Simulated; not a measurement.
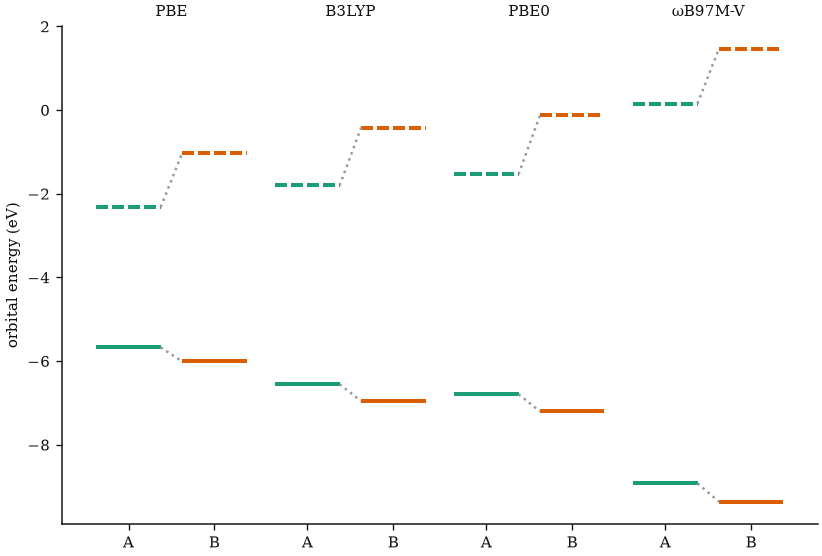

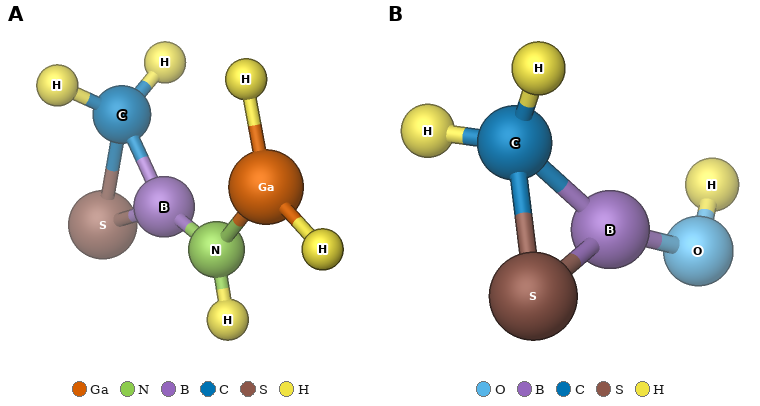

One change: A, CH₅BGaNS (SMILES [GaH2][NH]B1CS1), becomes B, CH₃BOS (SMILES OB1CS1). GaNH₃ (bound through N) on B is replaced by OH. HOMO (solid) and LUMO (dashed) computed in def2-TZVPP at PBE0-D4/def2-TZVP geometries, both minima by their frequencies, gas phase. Empty levels above zero depend strongly on the basis.

What does the change do to HOMO and LUMO?

Answer. PBE: the HOMO falls by 0.34 eV, the LUMO rises by 1.29 eV, and the separation goes from 3.35 to 4.98 eV. B3LYP: the HOMO falls by 0.40 eV, the LUMO rises by 1.38 eV, and the separation goes from 4.75 to 6.53 eV. PBE0: the HOMO falls by 0.41 eV, the LUMO rises by 1.41 eV, and the separation goes from 5.26 to 7.08 eV. ωB97M-V: the HOMO falls by 0.44 eV, the LUMO rises by 1.31 eV, and the separation goes from 9.08 to 10.83 eV.

Do the functionals agree on the effect?

Answer. They agree on the direction for both levels; the HOMO shift lies between −0.44 and −0.34 eV and the LUMO shift between 1.29 and 1.41 eV, while the separations themselves differ by up to 5.8 eV between functionals.

Known limits of this run: one conformer of each flexible molecule.
